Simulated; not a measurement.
Single-point calculation of La₂S

The run: single-point calculation of La₂S (3 atoms in the cell). Method and program: DFT, PBE, plane waves, PAW, no spin polarisation.

The structure was made by a generator, so it may or may not be a known phase. Figures and captions count atoms from 1; the log counts them from 0 in places.

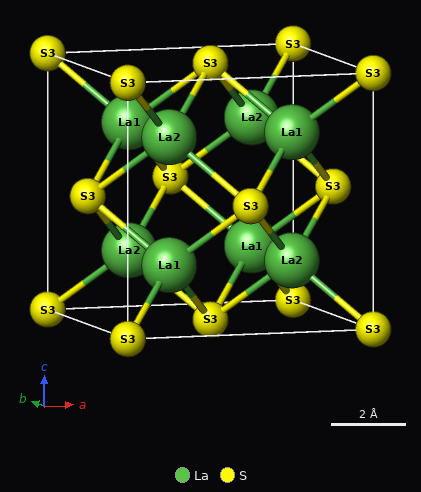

**Figure 1.** The input geometry (ball-and-stick view of the cell 4 times as large as that of the calculation, set on its symmetry axes, seen slightly off an axis; atoms are numbered from 1 in the order of the input). Near neighbours in the crystal (not all of them lie inside the picture): La has 4 S at 3.03 Å; S has 8 La at 3.03 Å.

Input:
```yaml
crystal:
  lattice:
    - [0.0, 3.4945265334, 3.4945265334]
    - [3.4945265334, 0.0, 3.4945265334]
    - [3.4945265334, 3.4945265334, 0.0]
  atoms:
    - { symbol: La, position: [0.25, 0.25, 0.25] }
    - { symbol: La, position: [0.75, 0.75, 0.75] }
    - { symbol: S, position: [0.0, 0.0, 0.0] }
basis:
  ecutwfc: 420
  ecutrho_ratio: 8
kpoints:
  mp_grid: { grid: [12, 12, 12] }
hamiltonian:
  xc: pbe
scf:
  occupations: { method: gaussian, width: 0.1 }
output:
  forces: true
  eigenvalues: true
  stress: true
```

Run as:
```bash
dft run input.yaml --threads 1 --pin off --max-ram 2560MiB --backend cpu --events-out ev --progress --plain --runs-dir out
```

Log:
```
Engine: dft, aarch64-unknown-linux-gnu
Pseudopotentials: kind: paw
Pseudopotential: La, paw, valence charge 11, recommended cutoff 420 eV (normal), La.paw
Pseudopotential: S, paw, valence charge 6, recommended cutoff 420 eV (normal), S.paw
Functional definition: PBE
  parameter kappa = 0.804
  parameter beta = 0.06672455060314922
  exchange = pbe_x(kappa = kappa, mu = beta*pi^2/3)
  correlation = pbe_c(beta = beta)
Crystal: 3 atoms, lattice volume = 85.348 Å³
Basis set: ecut = 420 eV, 1687 PW (Γ), exchange–correlation on 96×96×96 points (8 copies of the dense FFT grid, shifted against one another)
Bands: 18, of which v1, the nominal top of the filled ones, is band 14 counted from 1 (13 counted from 0)
Symmetry: 48 space group operations
Space group: Fm-3m (ITA 225), of the structure as read, at distance tolerance 4.4e-5 Å
k-points: 72 of 1728
Non-local potential: La, projectors of the file, l = 0: 3, l = 1: 2, l = 2: 2, l = 3: 3
Non-local potential: S, projectors of the file, l = 0: 2, l = 1: 2, l = 2: 2
PAW form: soft (Blöchl's): semilocal exchange-correlation on the pseudo side does not see the compensation charge
PAW one-centre angular grid: La, 590 points (default); XC on 64 Gauss nodes
PAW one-centre angular grid: S, 110 points (default); XC on 64 Gauss nodes
Initial density: superposition of atomic densities (neutral atoms: chi_scale 0, normalization atom), corrected by the library's trained network
Initial wavefunctions: pseudopotential atomic-orbital guess
Functional: x = pbe(κ = 0.804, μ = 0.2195149727645171), c = pbe(β = 0.06672455060314922)
SCF iter   1: F=—  HF=-13405.433354 eV  |F-HF|=—  |Δ(HF+E_count)|=         —  Δρ=2.36e-3  dr2=2.98e-3  ethr=1.77e-3  ⟨swp⟩=5.4  Hψ=6648  notcnv=0
preconditioner: auto → Kerker (q_TF=auto, 2.266 Å⁻¹)  [metal: Δε(μ)=0.012 eV  Ē_g=11.713 eV  σ=0.100 eV  W_gap=0.07  n_scr=14 (ndim 8)  ℏωp=19.7 eV  f_vac=0.000  D(μ)=4.63/eV (n_scr^D=58)]
SCF iter   2: F=—  HF=-13405.431553 eV  |F-HF|=—  |Δ(HF+E_count)|=   1.80e-3  Δρ=1.36e-3  dr2=1.08e-3  ethr=1.07e-5  ⟨swp⟩=2.2  Hψ=3118  notcnv=0
SCF iter   3: F=—  HF=-13405.432074 eV  |F-HF|=—  |Δ(HF+E_count)|=   5.21e-4  Δρ=2.72e-4  dr2=1.33e-4  ethr=3.87e-6  ⟨swp⟩=2.9  Hψ=2447  notcnv=0
SCF iter   4: F=—  HF=-13405.432053 eV  |F-HF|=—  |Δ(HF+E_count)|=   2.11e-5  Δρ=1.26e-4  dr2=2.32e-5  ethr=4.76e-7  ⟨swp⟩=2.2  Hψ=1892  notcnv=0
SCF iter   5: F=—  HF=-13405.432046 eV  |F-HF|=—  |Δ(HF+E_count)|=   6.51e-6  Δρ=3.79e-5  dr2=1.65e-6  ethr=8.29e-8  ⟨swp⟩=3.0  Hψ=1841  notcnv=0
SCF iter   6: F=-13405.432046 eV  HF=-13405.432046 eV  |F-HF|=9.70e-9  |Δ(HF+E_count)|=   2.60e-7  Δρ=8.48e-6  dr2=7.17e-8  ethr=3.57e-10  ⟨swp⟩=6.8  Hψ=7480  notcnv=0
SCF 1 converged in 6 iterations: F = -13405.432046 eV  dr2 = 7.17e-8
  greatest PAW one-centre occupation: 0.970 electrons in one spin orbital (limit 2), on the La atom at site 1 (counted from 0), in its partial waves of l = 0
```

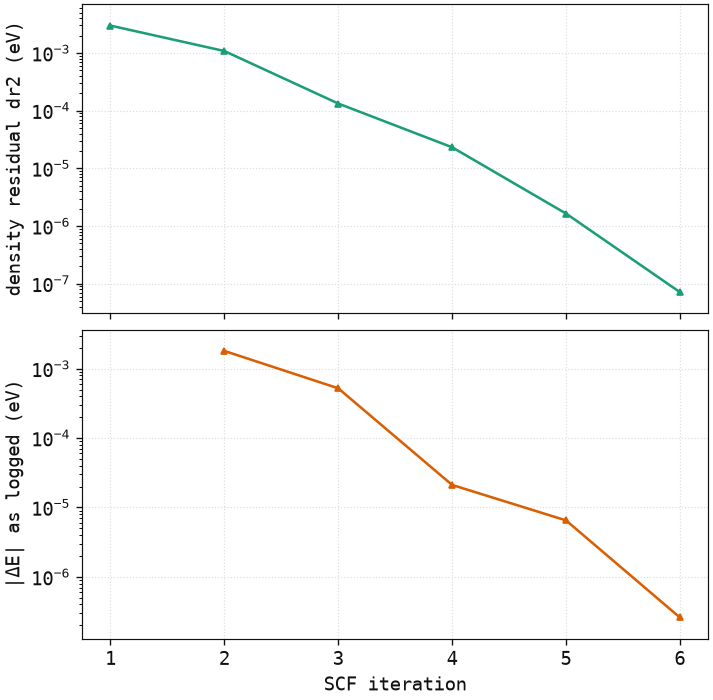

**Figure 2.** Convergence of the self-consistent field: density residual dr2 and size of the energy change against the SCF iteration. The residual falls at every step.

```
SCF converged after 6 iterations
Free energy (F): -13405.432046 eV
Harris-Foulkes:  -13405.432046 eV  (|F-HF|=9.70e-9)
Internal energy: -13405.408801 eV  (E = F + TS)
E sigma→0 (E₀):  -13405.420423 eV
Entropy (-TS):   -0.023246 eV (-7.749 meV/atom)
Fermi energy:    11.783509 eV
--- Per-component energies (eV) ---
  E_band       = -60.678639
  E_kinetic    = 497.086378
  E_local      = -755.608993  (includes V_loc(G=0)·N_el)
  E_nonlocal   = 218.750359
  E_hartree    = 248.131994
  E_xc         = -377.894629
  E_vxc        = -385.597014  (∫ρ·V_xc dr)
  E_paw        = -11433.080302  (= ΣΔE_a)
  E_vpaw       = -131.577105  (= ΣTr[D̂ρ^β])
  E_aug_tail   = 0.000000  (compensation charges beyond the density's cutoff)
  E_ewald      = -1802.793607
  E_smearing   = -0.023246  (= −TS)
  E_closure    = 0.000000  (closes the sum)
  Σ components = -13405.432046   (vs F -13405.432046, Δ=0.00e0)
--- Forces (eV/Å), atoms counted from 1 ---
  atom   1  La    -0.00000000    -0.00000000     0.00000000
  atom   2  La    -0.00000000     0.00000000    -0.00000000
  atom   3  S     -0.00000000     0.00000000     0.00000000
  max |Σ_I F_I| component: 5.55e-17 eV/Å
--- Stress (GPa, compression-positive) ---
       -0.028819      -0.000000      -0.000000
        0.000000      -0.028819      -0.000000
        0.000000       0.000000      -0.028819
  P = ⅓ Tr σ = -0.0288 GPa (-0.288 kbar)
--- Band table (eV; the first three rows and the last of 72) ---
  k-point 0: bands = ["-21.3981", "-20.9634", "-5.4318", "-5.4318", "-5.4318", "-4.5001", "-4.5001", "-4.5001", "-2.0596", "6.5714", "6.5714", "6.5714", "10.3098", "10.3098", "10.6421", "13.2753", "13.2753", "13.2753"]
  k-point 1: bands = ["-21.3905", "-20.9706", "-5.4265", "-5.4198", "-5.4198", "-4.5624", "-4.5205", "-4.5205", "-1.9966", "6.5966", "6.6103", "6.6103", "10.3892", "10.3892", "10.8006", "13.1870", "13.2595", "13.2595"]
  k-point 2: bands = ["-21.3683", "-20.9918", "-5.4144", "-5.3838", "-5.3838", "-4.7140", "-4.5793", "-4.5793", "-1.8428", "6.6894", "6.7207", "6.7207", "10.6204", "10.6204", "11.2068", "12.9515", "13.1745", "13.1745"]
  k-point 71: bands = ["-21.1740", "-21.1740", "-6.1177", "-5.7810", "-5.0530", "-5.0530", "-4.2748", "-4.2588", "-1.3755", "7.2932", "7.2932", "7.6991", "10.7784", "11.7920", "11.7920", "12.4594", "13.0222", "13.0222"]
```

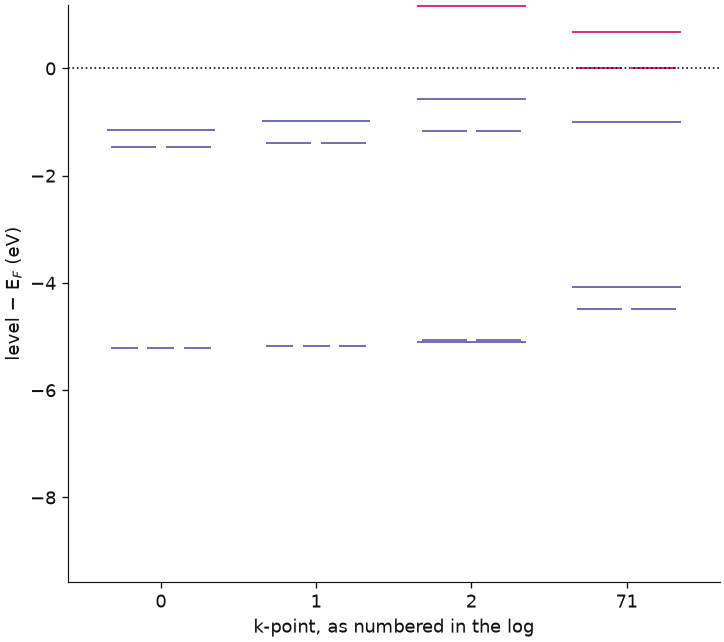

**Figure 3.** Kohn–Sham levels near the Fermi level (dotted) at the few k-points that the log prints; levels within 0.02 eV of each other stand side by side. The system is metallic on the full mesh.

Summary:

```csv
quantity,value
outcome,converged
space group (tolerance 0.01 Å),Fm-3m (225)
electrons treated,28
free energy,−13405.4320 eV
Fermi energy,11.784 eV
gap on the k-point mesh,none (metallic)
pressure,−0.03 GPa
largest force (length of the vector),under 0.001 eV/Å
hardware,"1 thread of Arm Neoverse V1, 24 GiB of memory available, shared host"
wall time,8.5 s
peak memory,0.47 GiB
```

Settings chosen away from the usual ones: basis.ecutrho_ratio set to 8.
